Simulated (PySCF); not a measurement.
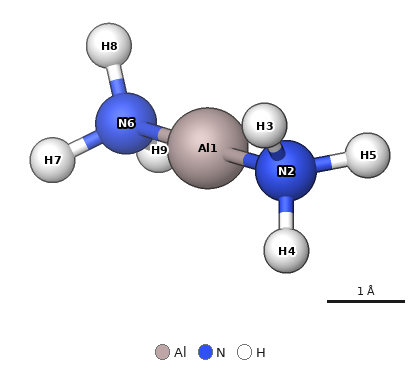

Fig. 1: The structure as given in the input (ball-and-stick view, seen at a tilt; atoms are numbered from 1 in the order of the input). Sticks mark near contacts.

AlN2H6 (charge +3): geometry relaxation

The run: geometry relaxation of AlN2H6, charge +3. Method and program: PBE0-D3(BJ)/def2-TZVPD geometry optimisation, gas phase (PySCF 2.14.0).

**Input file**
```
{"job": {"xc": "PBE0", "basis": "def2-TZVPD", "d3": "d3bj", "grid": 2, "kind": "geom", "shake": 0.01}, "charge": 3, "multiplicity": 1, "parts": [{"atoms": "0-0", "charge": 3, "multiplicity": 1}, {"atoms": "1-4", "charge": 0, "multiplicity": 1}, {"atoms": "5-8", "charge": 0, "multiplicity": 1}]}
Al     1.486886     0.101013     0.596552
N      2.293297     1.247200    -0.722327
H      1.626616     1.923428    -1.254633
H      3.096788     1.913782    -0.355587
H      2.796417     0.739021    -1.536769
N      0.630465    -0.992690     1.904082
H      0.411013    -0.529260     2.845002
H     -0.294039    -1.426856     1.625339
H      1.197449    -1.853493     2.234230
```

The first line tells a small driver script what to run in PySCF; the rest is the geometry in Å.

Run as:
```bash
OMP_NUM_THREADS=1 python <driver script> task.json out
```

**Log**
```
step   0  E = -354.01627425  max force = 0.028269
step   1  E = -354.02006422  max force = 0.017565
step   2  E = -354.02379567  max force = 0.003414
step   3  E = -354.02419277  max force = 0.000723
step   4  E = -354.02419849  max force = 0.000371
optimisation converged
```

**Trajectory as extended XYZ (Å, eV, eV/Å), 5 frames, from step=0 to step=4**
```
9
Properties=species:S:1:pos:R:3:forces:R:3 step=0 energy=-9633.27350
Al    1.4869    0.1010    0.5966    0.0256   0.2267  -0.1864
N     2.2933    1.2472   -0.7223    1.1607   1.1975  -1.0180
H     1.6266    1.9234   -1.2546    0.6897  -0.9055   0.8854
H     3.0968    1.9138   -0.3556   -1.4536  -1.1155  -0.3889
H     2.7964    0.7390   -1.5368   -0.6744   0.3506   1.0330
N     0.6305   -0.9927    1.9041    0.0701  -0.9943   1.2659
H     0.4110   -0.5293    2.8450    0.1825  -0.0776  -0.9156
H    -0.2940   -1.4269    1.6253    0.4297   0.3616  -0.0857
H     1.1974   -1.8535    2.2342   -0.4302   0.9565  -0.5896
9
Properties=species:S:1:pos:R:3:forces:R:3 step=1 energy=-9633.37663
Al    1.5086    0.1151    0.5977    0.1209   0.0406   0.0328
N     1.9539    1.1836   -0.8995   -0.9032  -0.8434   0.0375
H     1.0643    1.6227   -1.1996   -0.0374   0.3277  -0.4633
H     2.6308    1.9511   -0.8488    0.5554   0.5073   0.4620
H     2.2723    0.6123   -1.7063    0.0262  -0.0629  -0.2298
N     1.0063   -0.9309    2.0927    0.2972   0.3531  -0.1142
H     0.9385   -0.3303    2.9415   -0.0449  -0.1569   0.1999
H     0.1170   -1.4777    2.0674   -0.0289   0.0801  -0.2134
H     1.7539   -1.6232    2.2902    0.0148  -0.2458   0.2887
9
Properties=species:S:1:pos:R:3:forces:R:3 step=2 energy=-9633.47816
Al    1.5052    0.1101    0.5932    0.0187   0.0187   0.0081
N     1.9189    1.1716   -0.9199   -0.1494   0.0542  -0.0672
H     1.0709    1.6679   -1.2773    0.0896   0.0239  -0.0758
H     2.6294    1.9307   -0.7838   -0.0694  -0.1708   0.1118
H     2.2684    0.6192   -1.7353    0.0093   0.0313   0.0237
N     1.0317   -0.9252    2.1081    0.1755   0.0713   0.0027
H     0.9387   -0.3514    2.9755   -0.0114  -0.0458   0.0324
H     0.1330   -1.4517    2.0369   -0.0168   0.0321  -0.0913
H     1.7493   -1.6485    2.3377   -0.0461  -0.0148   0.0556
9
Properties=species:S:1:pos:R:3:forces:R:3 step=3 energy=-9633.48897
Al    1.5008    0.1118    0.5915   -0.0236  -0.0046   0.0149
N     1.9013    1.1667   -0.9250   -0.0372   0.0089  -0.0273
H     1.0777    1.6844   -1.3056    0.0011  -0.0043   0.0091
H     2.6193    1.9038   -0.7502    0.0276   0.0039   0.0030
H     2.2677    0.6209   -1.7364    0.0179  -0.0054   0.0058
N     1.0452   -0.9192    2.1107    0.0343   0.0021   0.0067
H     0.9412   -0.3572    2.9848   -0.0084   0.0024  -0.0024
H     0.1428   -1.4357    2.0153   -0.0048  -0.0026  -0.0018
H     1.7494   -1.6527    2.3498   -0.0069  -0.0005  -0.0081
9
Properties=species:S:1:pos:R:3:forces:R:3 step=4 energy=-9633.48913
Al    1.4975    0.1130    0.5919   -0.0191   0.0050   0.0030
N     1.9003    1.1669   -0.9254    0.0014   0.0066  -0.0094
H     1.0783    1.6857   -1.3076    0.0014  -0.0020   0.0046
H     2.6208    1.9021   -0.7492    0.0031  -0.0040  -0.0021
H     2.2690    0.6195   -1.7348    0.0051  -0.0015   0.0040
N     1.0456   -0.9188    2.1110    0.0123  -0.0016   0.0020
H     0.9407   -0.3576    2.9855   -0.0024   0.0005  -0.0010
H     0.1434   -1.4359    2.0154   -0.0012  -0.0020   0.0011
H     1.7500   -1.6524    2.3483   -0.0007  -0.0009  -0.0021
```

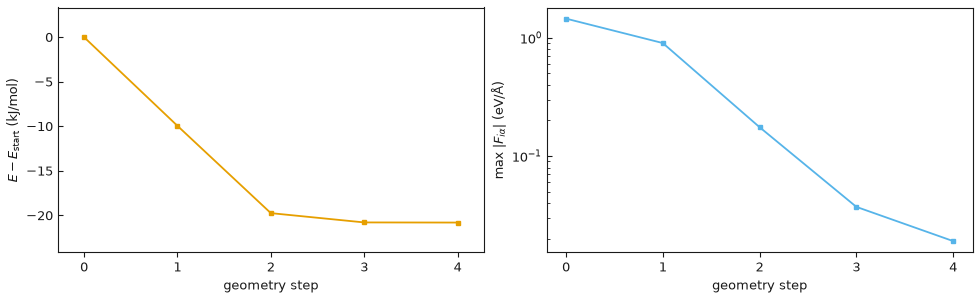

Fig. 2: Progress of the relaxation, step by step (steps are counted from 0).

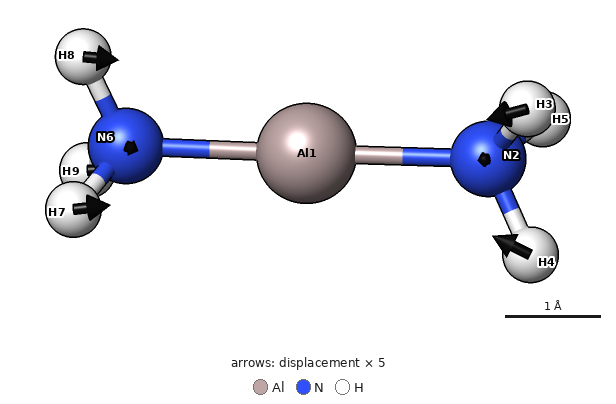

Fig. 3: The starting structure with the displacements as black arrows, magnified 5 times (ball-and-stick view, seen at a tilt). The two geometries are laid on each other by the best rigid fit. The atom that moves furthest after the best rigid fit is H3 (0.094 Å). Largest moves by element: H 0.094 Å, N 0.029 Å, Al 0.013 Å. Among the contacts that change: N2–H4 1.107 → 1.044 Å, N2–H3 1.089 → 1.044 Å, N2–H5 1.084 → 1.044 Å, Al1–N2 1.924 → 1.891 Å. Among the angles that change: H4–N2–H5 101.2° → 104.8°, Al1–N2–H3 116.6° → 113.8°, H3–N2–H5 102.0° → 104.7°. After 4 geometry steps the energy has fallen by 20.8 kJ/mol. The largest force component goes from 1.5 to 0.019 eV/Å. (Atoms are counted from 1 in the order of the input.)

**Key numbers**

- outcome: converged
- total energy: −354.024198 hartree
- hardware: 1 CPU thread, shared host
- wall time: 66 s
- peak memory: 0.62 GiB

Hardware: one thread of Arm Neoverse N1. The machine was shared with other jobs.
